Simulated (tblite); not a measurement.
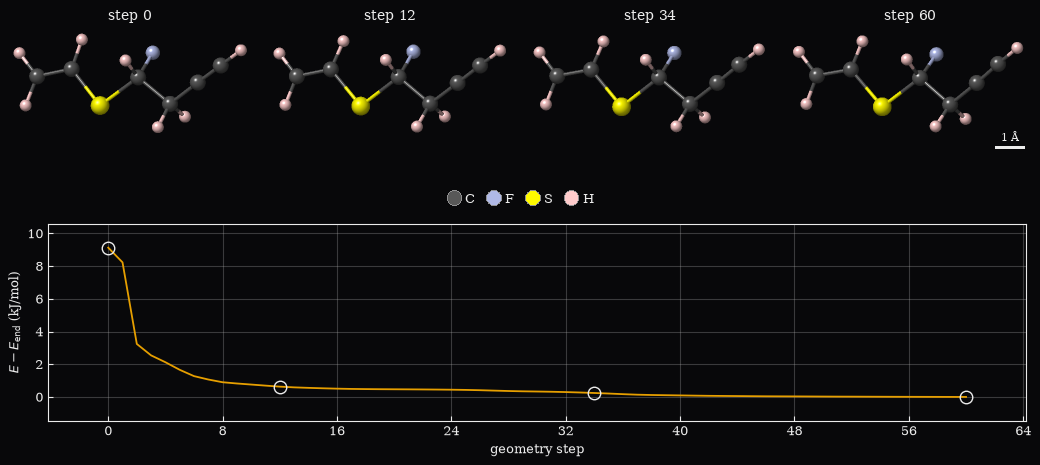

Frames of a relaxation of C6H7FS, marked on the history of the run. Style: ball-and-stick. Shown at a tilt.

The calculation used GFN2-xTB geometry optimisation, gas phase in tblite 0.8.0. 

Q: Describe the path.

A: After 60 geometry steps the energy has fallen by 9.13 kJ/mol. An H atom moves most after the best rigid fit: 0.22 Å. Largest moves by element: H 0.22 Å, F 0.17 Å, S 0.12 Å, C 0.11 Å. Among the contacts that change: C–S 1.728 → 1.760 Å, C–F 1.348 → 1.369 Å, C–H 1.093 → 1.076 Å, C–C 1.213 → 1.196 Å. Bond angles that change, for instance: S–C–H 119.7° → 113.5°, C–C–H 119.2° → 123.1°, S–C–C 121.1° → 123.4°. From step 0 to 12: an H atom moves most (0.09 Å), energy −8.50 kJ/mol. From step 12 to 34: an H atom moves most (0.09 Å), energy −0.39 kJ/mol. From step 34 to 60: the F atom moves most (0.10 Å), energy −0.24 kJ/mol.
